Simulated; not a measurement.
# Dielectric response of SrGeO3 (001), GeO2 faces films

Aim: the electronic and static ε of perovskite SrGeO3 (001), GeO2 faces from films of several thicknesses in a field.

Calculated with an electronic-structure code; plane-wave DFT, PBEsol, built-in PAW.

## 1. The structure

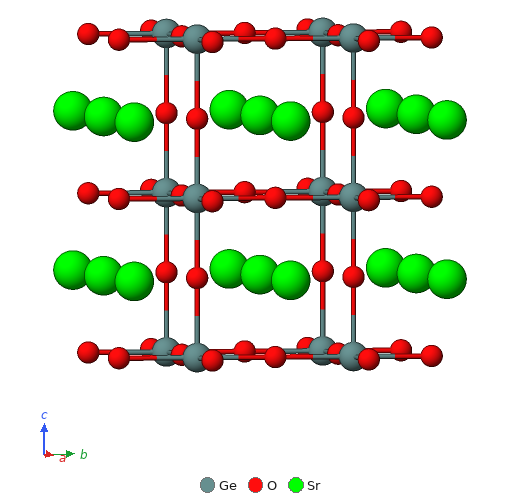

Start, viewed from the side, with the c axis up; germanium teal, oxygen red, strontium green. 2×2×1 cells are drawn. Some periodic images of atoms are drawn too.

The cell holds 13 atoms: 3 Ge, 8 O and 2 Sr. Cell: a = 3.800 Å, b = 3.800 Å, c = 25.600 Å, α = 90.0°, β = 90.0°, γ = 90.0°. It derives from SrGeO3 (perovskite SrGeO3). Vacuum lies along c.

## 2. Relaxing the slab, 13 atoms, units 2

The structure is relaxed first, because levels and dipoles at a surface follow the positions of the outer atoms.

input.yaml reads:

```yaml
crystal:
  lattice:
    - [3.8, 0.0, 0.0]
    - [0.0, 3.8, 0.0]
    - [0.0, 0.0, 25.6]
  atoms:
    - { symbol: Ge, position: [0.5, 0.5, 0.3515625] }
    - { symbol: O, position: [0.0, 0.5, 0.3515625] }
    - { symbol: O, position: [0.5, 0.0, 0.3515625] }
    - { symbol: Sr, position: [0.0, 0.0, 0.42578125] }
    - { symbol: O, position: [0.5, 0.5, 0.42578125] }
    - { symbol: Ge, position: [0.5, 0.5, 0.5] }
    - { symbol: O, position: [0.0, 0.5, 0.5] }
    - { symbol: O, position: [0.5, 0.0, 0.5] }
    - { symbol: Sr, position: [0.0, 0.0, 0.57421875] }
    - { symbol: O, position: [0.5, 0.5, 0.57421875] }
    - { symbol: Ge, position: [0.5, 0.5, 0.6484375] }
    - { symbol: O, position: [0.0, 0.5, 0.6484375] }
    - { symbol: O, position: [0.5, 0.0, 0.6484375] }
kpoints:
  mp_grid: { grid: [10, 10, 1] }
hamiltonian:
  xc: pbesol
scf:
  occupations: { method: fermi_dirac, width: 0.03 }
  convergence: { dr2_threshold: 1.0e-09 }
efield:
  axis: 3
  dipole_correction: true
  ramp_position: 0.97
  ramp_width: 0.06
relax:
  f_tol: 0.003
  max_steps: 100
output:
  eigenvalues: true
  write_potential: true
  write_density: true
  volumetric_format: npy
```

Command:

```console
> dft run input.yaml --threads 4 --pin off --max-ram 12288MiB --backend cpu --events-out ev --progress --plain --runs-dir out
```

Numbers of over 12 decimals in the logs are rounded to 6 here.

What it wrote:

```text
Engine: dft, aarch64-unknown-linux-gnu
Pseudopotentials: kind: paw
Pseudopotential: Ge, paw, valence charge 14, recommended cutoff 420 eV (normal), Ge.paw
Pseudopotential: O, paw, valence charge 6, recommended cutoff 420 eV (normal), O.paw
Pseudopotential: Sr, paw, valence charge 10, recommended cutoff 420 eV (normal), Sr.paw
Functional definition: PBEsol
  exchange = pbesol_x
  correlation = pbesol_c
Crystal: 13 atoms, lattice volume = 369.664 Å³
Basis set: ecut = 420 eV, 7229 PW (Γ), exchange–correlation on 54×54×360 points (8 copies of the dense FFT grid, shifted against one another)
Bands: 68, of which v1, the nominal top of the filled ones, is band 55 counted from 1 (54 counted from 0)
Symmetry: 8 space group operations
k-points: 21 of 100
Non-local potential: Ge, projectors of the file, l = 0: 2, l = 1: 2, l = 2: 3, l = 3: 1
Non-local potential: O, projectors of the file, l = 0: 2, l = 1: 2, l = 2: 1
Non-local potential: Sr, projectors of the file, l = 0: 3, l = 1: 2, l = 2: 2
PAW form: soft (Blöchl's): semilocal exchange-correlation on the pseudo side does not see the compensation charge
PAW frozen core: Ge, regenerated for the run's functional, and the local potential with it (the file was generated under x = pbe(κ = 0.804, μ = 0.219515), c = pbe(β = 0.066725))
PAW frozen core: O, regenerated for the run's functional, and the local potential with it (the file was generated under x = pbe(κ = 0.804, μ = 0.219515), c = pbe(β = 0.066725))
PAW frozen core: Sr, regenerated for the run's functional, and the local potential with it (the file was generated under x = pbe(κ = 0.804, μ = 0.219515), c = pbe(β = 0.066725))
PAW one-centre angular grid: Ge, 590 points (default); XC on 64 Gauss nodes
PAW one-centre angular grid: O, 110 points (default); XC on 64 Gauss nodes
PAW one-centre angular grid: Sr, 110 points (default); XC on 64 Gauss nodes
Initial density: superposition of atomic densities (neutral atoms: chi_scale 0, normalization atom), corrected by the library's trained network
Initial wavefunctions: pseudopotential atomic-orbital guess
Functional: x = pbesol(κ = 0.804, μ = 0.123457), c = pbesol(β = 0.046)
SCF iter   1: F=—  HF=-24236.659402 eV  |F-HF|=—  |Δ(HF+E_count)|=         —  Δρ=1.05e-2  dr2=3.57e-1  ethr=1.77e-3  p=-0.000 e·Å  D=-9.25e-14 V/Å  ΔV_dip=0.00 eV  dr2_dipole=1.49e-9  V_vac-E_F(+/−)=5.36/5.36 eV  ⟨swp⟩=11.8  Hψ=8130  notcnv=0  defer=24
efield: sawtooth ramp at fractional position 0.9700 (set: `efield.ramp_position`, or a place that a band, a saddle search or an elastic batch's reference lends), width 0.0600; the density the first Hamiltonian is built on has a dipole p = -0.000 e·Å; the dipole correction subtracts the counter field D = -9.25e-14 V/Å, which shifts the + side's vacuum level by +0.00 eV against the − side's; the planar-averaged density in the ramp window peaks in size at 6.9e-6 e/Å³
preconditioner: auto → LDOS  [metal: Δε(μ)=0.039 eV  Ē_g=19.081 eV  σ=0.030 eV  W_gap=0.29  n_scr=70 (ndim 8)  ℏωp=19.9 eV  f_vac=0.584  D(μ)=2.04/eV (n_scr^D=8)  β→1.0]
SCF iter   2: F=—  HF=-24236.664465 eV  |F-HF|=—  |Δ(HF+E_count)|=   5.06e-3  Δρ=1.19e-2  dr2=3.71e-1  ethr=3.25e-4  p=-0.000 e·Å  D=-5.25e-7 V/Å  ΔV_dip=0.00 eV  dr2_dipole=2.25e-9  V_vac-E_F(+/−)=5.80/5.80 eV  ⟨swp⟩=3.9  Hψ=2767  notcnv=0  defer=152
SCF iter   3: F=—  HF=-24236.566906 eV  |F-HF|=—  |Δ(HF+E_count)|=   9.76e-2  Δρ=1.77e-3  dr2=5.02e-3  ethr=3.25e-4  p=-0.000 e·Å  D=-6.62e-6 V/Å  ΔV_dip=0.00 eV  dr2_dipole=3.82e-9  V_vac-E_F(+/−)=5.63/5.63 eV  ⟨swp⟩=2.8  Hψ=2210  notcnv=0  defer=152
SCF iter   4: F=—  HF=-24236.567392 eV  |F-HF|=—  |Δ(HF+E_count)|=   4.86e-4  Δρ=5.85e-4  dr2=8.52e-4  ethr=4.57e-6  p=-0.000 e·Å  D=-2.36e-6 V/Å  ΔV_dip=0.00 eV  dr2_dipole=3.44e-10  V_vac-E_F(+/−)=5.58/5.58 eV  ⟨swp⟩=2.8  Hψ=2593  notcnv=0  defer=154
SCF iter   5: F=—  HF=-24236.567542 eV  |F-HF|=—  |Δ(HF+E_count)|=   1.50e-4  Δρ=2.53e-4  dr2=2.34e-4  ethr=7.75e-7  p=0.000 e·Å  D=8.20e-7 V/Å  ΔV_dip=-0.00 eV  dr2_dipole=2.80e-11  V_vac-E_F(+/−)=5.59/5.59 eV  ⟨swp⟩=2.1  Hψ=2198  notcnv=0  defer=154
SCF iter   6: F=—  HF=-24236.567543 eV  |F-HF|=—  |Δ(HF+E_count)|=   1.02e-6  Δρ=7.33e-5  dr2=1.55e-5  ethr=2.13e-7  p=0.000 e·Å  D=2.73e-7 V/Å  ΔV_dip=-0.00 eV  dr2_dipole=8.65e-13  V_vac-E_F(+/−)=5.59/5.59 eV  ⟨swp⟩=2.5  Hψ=2104  notcnv=0  defer=154
SCF iter   7: F=—  HF=-24236.567562 eV  |F-HF|=—  |Δ(HF+E_count)|=   1.98e-5  Δρ=1.49e-5  dr2=5.64e-7  ethr=1.41e-8  p=0.000 e·Å  D=1.17e-7 V/Å  ΔV_dip=-0.00 eV  dr2_dipole=3.04e-12  V_vac-E_F(+/−)=5.59/5.59 eV  ⟨swp⟩=2.7  Hψ=2261  notcnv=0  defer=154
SCF iter   8: F=—  HF=-24236.567126 eV  |F-HF|=—  |Δ(HF+E_count)|=   4.37e-4  Δρ=6.49e-6  dr2=1.17e-7  ethr=5.13e-10  p=0.000 e·Å  D=5.32e-9 V/Å  ΔV_dip=-0.00 eV  dr2_dipole=1.14e-12  V_vac-E_F(+/−)=5.59/5.59 eV  ⟨swp⟩=2.6  Hψ=2842  notcnv=0  defer=154
SCF iter   9: F=—  HF=-24236.567127 eV  |F-HF|=—  |Δ(HF+E_count)|=   1.13e-6  Δρ=1.96e-6  dr2=5.70e-9  ethr=1.07e-10  p=-0.000 e·Å  D=-1.26e-8 V/Å  ΔV_dip=0.00 eV  dr2_dipole=5.69e-13  V_vac-E_F(+/−)=5.59/5.59 eV  ⟨swp⟩=2.0  Hψ=2288  notcnv=0  defer=154
iter 10 did not close the SCF: its close was put off until two iterations running show no level that it waits for move by more than its bar (scf_convergence_deferred on its scf_iter line)
SCF iter  10: F=-24236.567127 eV  HF=-24236.567127 eV  |F-HF|=5.71e-9  |Δ(HF+E_count)|=   2.38e-7  Δρ=5.41e-7  dr2=4.12e-10  ethr=1.00e-12  p=-0.000 e·Å  D=-6.52e-9 V/Å  ΔV_dip=0.00 eV  dr2_dipole=3.95e-14  V_vac-E_F(+/−)=5.59/5.59 eV  ⟨swp⟩=23.7  Hψ=12920  notcnv=0
iter 11 did not close the SCF: its close was put off until two iterations running show no level that it waits for move by more than its bar (scf_convergence_deferred on its scf_iter line)
SCF iter  11: F=-24236.567127 eV  HF=-24236.567127 eV  |F-HF|=5.68e-10  |Δ(HF+E_count)|=   5.20e-9  Δρ=2.05e-7  dr2=9.24e-11  ethr=1.00e-12  p=0.000 e·Å  D=6.43e-11 V/Å  ΔV_dip=-0.00 eV  dr2_dipole=1.06e-15  V_vac-E_F(+/−)=5.59/5.59 eV  ⟨swp⟩=9.1  Hψ=9212  notcnv=0
SCF iter  12: F=-24236.567127 eV  HF=-24236.567127 eV  |F-HF|=1.13e-10  |Δ(HF+E_count)|=  5.35e-10  Δρ=4.60e-8  dr2=5.28e-12  ethr=1.00e-12  p=-0.000 e·Å  D=-1.92e-9 V/Å  ΔV_dip=0.00 eV  dr2_dipole=1.23e-16  V_vac-E_F(+/−)=5.59/5.59 eV  ⟨swp⟩=8.7  Hψ=8638  notcnv=0
SCF 1 converged in 12 iterations: F = -24236.567127 eV  dr2 = 5.28e-12
  greatest PAW one-centre occupation: 0.999 electrons in one spin orbital (limit 2), on the Ge atom at site 5 (counted from 0), in its partial waves of l = 2
[...]
relax step   4: F+E_penalty+E_count = -24236.65323462 eV  Δ(F+E_penalty+E_count) = -3.606e-2 eV  max|allowed force component| = 8.617e-2 eV/Å  Δτ_max = 0.0225 Å  (11 SCF iters, accepted)
[...]
relax step   5: F+E_penalty+E_count = -24236.65545705 eV  Δ(F+E_penalty+E_count) = -2.222e-3 eV  max|allowed force component| = 6.276e-2 eV/Å  Δτ_max = 0.0148 Å  (10 SCF iters, accepted)
SCF iter   1: F=—  HF=-24236.656580 eV  |F-HF|=—  |Δ(HF+E_count)|=         —  Δρ=4.29e-4  dr2=6.09e-4  ethr=6.64e-6  p=-0.000 e·Å  D=-6.52e-9 V/Å  ΔV_dip=0.00 eV  dr2_dipole=1.22e-12  V_vac-E_F(+/−)=5.86/5.86 eV  ⟨swp⟩=2.9  Hψ=2702  notcnv=0  defer=154
efield: sawtooth ramp at fractional position 0.9700 (set: `efield.ramp_position`, or a place that a band, a saddle search or an elastic batch's reference lends), width 0.0600; the density the first Hamiltonian is built on has a dipole p = -0.000 e·Å; the dipole correction subtracts the counter field D = -6.52e-9 V/Å, which shifts the + side's vacuum level by +0.00 eV against the − side's; the planar-averaged density in the ramp window peaks in size at 8.0e-6 e/Å³
preconditioner: auto → LDOS  [insulator: Δε(μ)=0.110 eV  Ē_g=19.263 eV  σ=0.030 eV  W_gap=0.60  n_scr=70 (ndim 8)  ℏωp=19.9 eV  f_vac=0.585  D(μ)=1.55/eV (n_scr^D=6)  ε∞_Penn≈2.1  β→1.0]
SCF iter   2: F=—  HF=-24236.656582 eV  |F-HF|=—  |Δ(HF+E_count)|=   2.06e-6  Δρ=3.01e-4  dr2=6.72e-4  ethr=5.54e-7  p=-0.000 e·Å  D=-8.77e-8 V/Å  ΔV_dip=0.00 eV  dr2_dipole=1.29e-12  V_vac-E_F(+/−)=5.88/5.88 eV  ⟨swp⟩=3.0  Hψ=2771  notcnv=0  defer=154
SCF iter   3: F=—  HF=-24236.656406 eV  |F-HF|=—  |Δ(HF+E_count)|=   1.77e-4  Δρ=1.43e-4  dr2=7.49e-5  ethr=5.54e-7  p=-0.000 e·Å  D=-2.39e-8 V/Å  ΔV_dip=0.00 eV  dr2_dipole=1.27e-13  V_vac-E_F(+/−)=5.87/5.87 eV  ⟨swp⟩=2.0  Hψ=2060  notcnv=0  defer=154
SCF iter   4: F=—  HF=-24236.656284 eV  |F-HF|=—  |Δ(HF+E_count)|=   1.22e-4  Δρ=3.76e-5  dr2=5.07e-6  ethr=6.81e-8  p=-0.000 e·Å  D=-1.75e-8 V/Å  ΔV_dip=0.00 eV  dr2_dipole=1.54e-14  V_vac-E_F(+/−)=5.87/5.87 eV  ⟨swp⟩=2.1  Hψ=2034  notcnv=0  defer=154
SCF iter   5: F=—  HF=-24236.655838 eV  |F-HF|=—  |Δ(HF+E_count)|=   4.46e-4  Δρ=6.62e-6  dr2=1.10e-7  ethr=4.61e-9  p=-0.000 e·Å  D=-2.25e-8 V/Å  ΔV_dip=0.00 eV  dr2_dipole=1.30e-13  V_vac-E_F(+/−)=5.87/5.87 eV  ⟨swp⟩=2.9  Hψ=2110  notcnv=0  defer=154
SCF iter   6: F=—  HF=-24236.655838 eV  |F-HF|=—  |Δ(HF+E_count)|=   1.02e-7  Δρ=3.06e-6  dr2=2.73e-8  ethr=1.00e-10  p=-0.000 e·Å  D=-1.35e-8 V/Å  ΔV_dip=0.00 eV  dr2_dipole=7.37e-14  V_vac-E_F(+/−)=5.87/5.87 eV  ⟨swp⟩=3.0  Hψ=2681  notcnv=0  defer=154
SCF iter   7: F=—  HF=-24236.655838 eV  |F-HF|=—  |Δ(HF+E_count)|=   1.86e-8  Δρ=7.17e-7  dr2=1.28e-9  ethr=2.49e-11  p=-0.000 e·Å  D=-5.91e-9 V/Å  ΔV_dip=0.00 eV  dr2_dipole=1.85e-14  V_vac-E_F(+/−)=5.87/5.87 eV  ⟨swp⟩=2.0  Hψ=2218  notcnv=0  defer=154
iter 8 did not close the SCF: its close was put off until two iterations running show no level that it waits for move by more than its bar (scf_convergence_deferred on its scf_iter line)
SCF iter   8: F=-24236.655838 eV  HF=-24236.655838 eV  |F-HF|=8.48e-10  |Δ(HF+E_count)|=   4.25e-9  Δρ=2.26e-7  dr2=1.02e-10  ethr=1.00e-12  p=-0.000 e·Å  D=-1.17e-9 V/Å  ΔV_dip=0.00 eV  dr2_dipole=1.48e-15  V_vac-E_F(+/−)=5.87/5.87 eV  ⟨swp⟩=18.2  Hψ=11179  notcnv=0
SCF iter   9: F=-24236.655838 eV  HF=-24236.655838 eV  |F-HF|=3.20e-10  |Δ(HF+E_count)|=  6.80e-10  Δρ=4.01e-8  dr2=3.91e-12  ethr=1.00e-12  p=-0.000 e·Å  D=-3.06e-10 V/Å  ΔV_dip=0.00 eV  dr2_dipole=9.96e-17  V_vac-E_F(+/−)=5.87/5.87 eV  ⟨swp⟩=8.4  Hψ=8510  notcnv=0
SCF 6 converged in 9 iterations: F = -24236.655838 eV  dr2 = 3.91e-12
relax step   6: F+E_penalty+E_count = -24236.65583779 eV  Δ(F+E_penalty+E_count) = -3.807e-4 eV  max|allowed force component| = 1.894e-3 eV/Å  Δτ_max = 0.0046 Å  (9 SCF iters, accepted)
WARN: The output density's exchange-correlation potential varies sharply where the density is thin. Do not read a vacuum level from v_tot or v_xc, or from such a field of the output density. On a cell that repeats whose density bears no net charge and no dipole along the vacuum's axis use v_es (v_loc + v_h of the components); under efield.dipole_correction with no amplitude use v_es + v_field, which holds any externa [...]
SCF converged after 9 iterations
Free energy (F): -24236.655838 eV
Harris-Foulkes:  -24236.655838 eV  (|F-HF|=3.20e-10)
Internal energy: -24236.651309 eV  (E = F + TS)
E sigma→0 (E₀):  -24236.653573 eV
Entropy (-TS):   -0.004529 eV (-0.348 meV/atom)
Fermi energy:    0.371252 eV
Dipole field:    D = 0.000000 V/Å  (p = 0.000000 e·Å, saw-weighted, corrected)
Work function:   Φ+ = 5.8735 eV   Φ− = 5.8735 eV
Levels:          The Fermi level and band energies are counted from a zero that moves with the ramp; work functions are not
--- Per-component energies (eV) ---
  E_band       = -1451.733540
  E_kinetic    = 2230.942284
  E_local      = -133774.969507  (includes V_loc(G=0)·N_el)
  E_nonlocal   = 2072.475979
  E_hartree    = 65313.572182
  E_xc         = -1150.766973
  E_vxc        = -1266.170749  (∫ρ·V_xc dr)
  E_paw        = -12465.081992  (= ΣΔE_a)
  E_vpaw       = -1341.176316  (= ΣTr[D̂ρ^β])
  E_aug_tail   = 0.020667  (compensation charges beyond the density's cutoff)
  E_efield     = 0.000000  (sawtooth field / dipole correction)
  E_vefield    = 0.000000  (∫n·V_field dr)
  E_ewald      = 53533.851245
  E_core_change = 3.304807  (= ΣΔE_core)
  E_smearing   = -0.004529  (= −TS)
  E_closure    = -0.000000  (closes the sum)
  Σ components = -24236.655838   (vs F -24236.655838, Δ=0.00e0)
--- Forces (eV/Å), atoms counted from 1 ---
  atom   1  Ge     0.00000000    -0.00000000     0.00046130
  atom   2  O      0.00000000    -0.00000000    -0.00019588
  atom   3  O     -0.00000000    -0.00000000    -0.00019588
  atom   4  Sr    -0.00000000     0.00000000    -0.00189362
  atom   5  O      0.00000000    -0.00000000     0.00126802
  atom   6  Ge     0.00000000    -0.00000000     0.00000003
  atom   7  O      0.00000000    -0.00000000     0.00000006
  atom   8  O      0.00000000    -0.00000000     0.00000006
  atom   9  Sr     0.00000000     0.00000000     0.00189364
  atom  10  O     -0.00000000    -0.00000000    -0.00126810
  atom  11  Ge    -0.00000000     0.00000000    -0.00046132
  atom  12  O     -0.00000000     0.00000000     0.00019585
  atom  13  O      0.00000000     0.00000000     0.00019585
  max |Σ_I F_I| component: 2.97e-9 eV/Å
--- Band table (eV; the first three rows and the last of 21) ---
  k-point 0: bands = [... 51 lower, -0.6642, -0.6642, -0.6008, -0.6008, -0.3474, 0.6911, 2.8257, 5.7375, ... 9 higher]
  k-point 1: bands = [... 51 lower, -0.8708, -0.7286, -0.6752, -0.6606, 0.3007, 0.9003, 2.9504, 5.8358, ... 9 higher]
  k-point 2: bands = [... 51 lower, -0.9016, -0.8900, -0.8215, -0.7502, 1.2843, 1.5255, 3.3460, 6.1208, ... 9 higher]
  k-point 20: bands = [... 51 lower, -0.3897, 0.0637, 0.4633, 0.4668, 4.1755, 4.3134, 6.4402, 6.4402, ... 9 higher]
--- Relaxed structure (6 steps of the walk, 6 accepted, 0 SCFs on fresh bases) ---
  F+E_penalty+E_count = -24236.65583779 eV   max|allowed force component| = 1.894e-3 eV/Å
  atoms:
    - { symbol: Ge, position: [0.500000, 0.500000, 0.353490] }
    - { symbol: O, position: [-9.945841603000425e-19, 0.500000, 0.350803] }
    - { symbol: O, position: [0.500000, 0, 0.350803] }
    - { symbol: Sr, position: [-2.9905670429189382e-18, 0, 0.423496] }
    - { symbol: O, position: [0.500000, 0.500000, 0.425573] }
    - { symbol: Ge, position: [0.500000, 0.500000, 0.500000] }
    - { symbol: O, position: [0, 0.500000, 0.500000] }
    - { symbol: O, position: [0.500000, 0, 0.500000] }
    - { symbol: Sr, position: [2.9905668320535787e-18, 0, 0.576504] }
    - { symbol: O, position: [0.500000, 0.500000, 0.574427] }
    - { symbol: Ge, position: [0.500000, 0.500000, 0.646510] }
    - { symbol: O, position: [9.94584579112765e-19, 0.500000, 0.649197] }
    - { symbol: O, position: [0.500000, 0, 0.649197] }
```

It took 2.5 min on 4 threads of Arm Neoverse V1, shared host; peak memory 1 GiB.

Step by step:

```tsv
step	energy less that of the first step (eV)	largest force component (eV/Å)
1	0.0000	1.0198
2	-0.0215	0.8185
3	-0.0500	0.9540
4	-0.0861	0.0862
5	-0.0883	0.0628
6	-0.0887	0.0019
```

The run keeps the 8 symmetry operations that it works with, so distortions that break them were not tested.

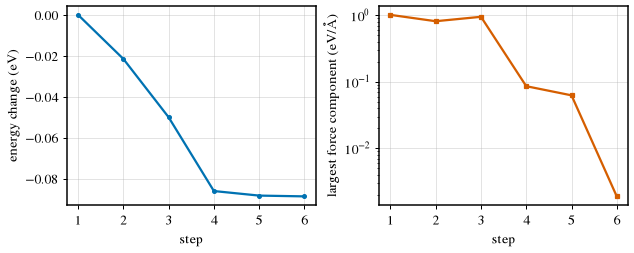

Energy and largest force along the relaxation.

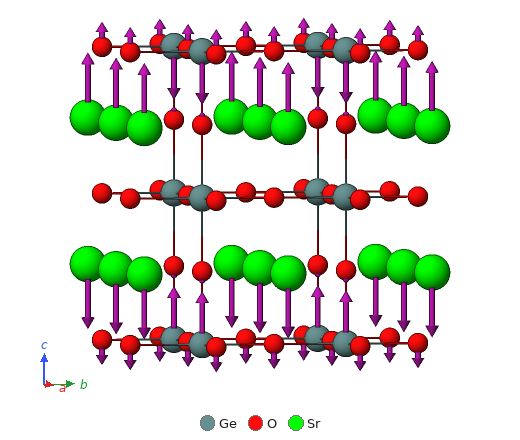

Displacements in the relaxation, exaggerated; the longest in the cell stands for 0.06 Å. 2×2×1 cells are drawn. Some periodic images of atoms are drawn too.

The atoms that moved most (Å):

```tsv
atom	dx	dy	dz	length
Sr4	0.000	0.000	-0.058	0.058
Sr9	0.000	0.000	0.058	0.058
Ge1	0.000	0.000	0.049	0.049
Ge11	0.000	0.000	-0.049	0.049
O13	0.000	0.000	0.019	0.019
O12	0.000	0.000	0.019	0.019
O2	0.000	0.000	-0.019	0.019
O3	0.000	0.000	-0.019	0.019
```

Final coordinates:

```cif
data_structure
_symmetry_space_group_name_H-M 'P 1'
_symmetry_Int_Tables_number 1
_cell_length_a 3.8000
_cell_length_b 3.8000
_cell_length_c 25.6000
_cell_angle_alpha 90.000
_cell_angle_beta 90.000
_cell_angle_gamma 90.000
_cell_volume 369.66
loop_
_atom_site_label
_atom_site_type_symbol
_atom_site_fract_x
_atom_site_fract_y
_atom_site_fract_z
_atom_site_occupancy
Ge1 Ge 0.50000 0.50000 0.35349 1
O2 O 0.00000 0.50000 0.35080 1
O3 O 0.50000 0.00000 0.35080 1
Sr4 Sr 0.00000 0.00000 0.42350 1
O5 O 0.50000 0.50000 0.42557 1
Ge6 Ge 0.50000 0.50000 0.50000 1
O7 O 0.00000 0.50000 0.50000 1
O8 O 0.50000 0.00000 0.50000 1
Sr9 Sr 0.00000 0.00000 0.57650 1
O10 O 0.50000 0.50000 0.57443 1
Ge11 Ge 0.50000 0.50000 0.64651 1
O12 O 0.00000 0.50000 0.64920 1
O13 O 0.50000 0.00000 0.64920 1
```

Numbers from this step:

- energy at zero smearing: -24236.6536 eV
- work function, upper face: 5.874 eV
- dipole along the normal: 1.95e-8 e·Å

Running mean over 3.8 Å of the planar mean; the ramp of the sawtooth is left out. Table of electron's electrostatic potential energy less the Fermi level by z:

```tsv
z (Å)	electron's electrostatic potential energy less the Fermi level (eV)
4	5.87
6	5.77
8	0.227
10	-6.81
12	-7.06
14	-7.18
16	-6.23
18	1.14
20	5.85
22	5.87
```

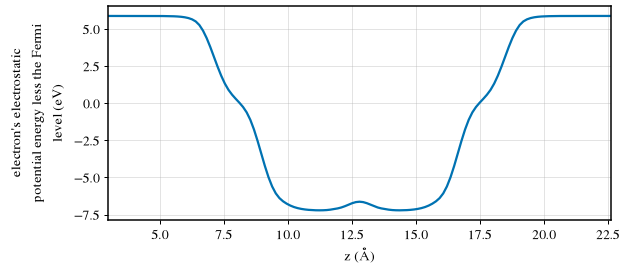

Electron's electrostatic potential energy less the Fermi level, plotted against z.

The relaxation took 6 steps and lowered the energy by 0.089 eV; the largest force on the free atoms ends at 0.0019 eV/Å.

The work function of the upper face is 5.87 eV.

(Part 1 of 4 ends here.)

[Logs are printed without paths, hosts, clocks, repeated set-up lines and the standing remarks that a program may print on its own settings, such as how far it seeks lower states.]

[Hosts, paths, dates, database ids (printed as entryN), source tags and the programs' standing remarks are cut or masked in the printed files.]

[Maps of the electrostatic potential energy from the program leave out the sawtooth potential of an applied field or a dipole correction, so their vacuum need not be flat; planar profiles and work functions include it.]
